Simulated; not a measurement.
# Band structure of BAs

Two layers of BAs; a = 3.371 Å in the plane. These bands were taken from a PBE calculation by the program (a plane-wave cutoff of 420 eV and 6 × 6 × 1 k-points). Dots are the computed points. Zero is the top of the valence band.

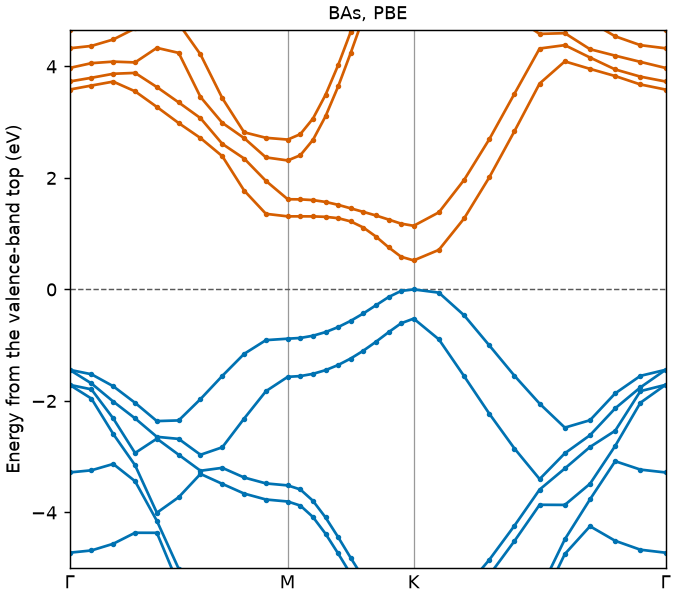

**Where on the path does the valence band peak?** At K.

**Where does the lowest empty state lie?** At K.

**Is the gap on this path direct, and how large is it?** Direct, 0.52 eV.

Gaps from PBE tend to fall short of measured ones, often by a third or more. The run leaves out spin–orbit coupling, which splits some of these bands by up to a few tenths of an eV.

Cost of the run (SCF and bands, PBE, BAs, 4 atoms, k-mesh 6×6×1, cutoff 420 eV): 4.5 s of wall time on 4 threads of Arm Neoverse V1, shared host.
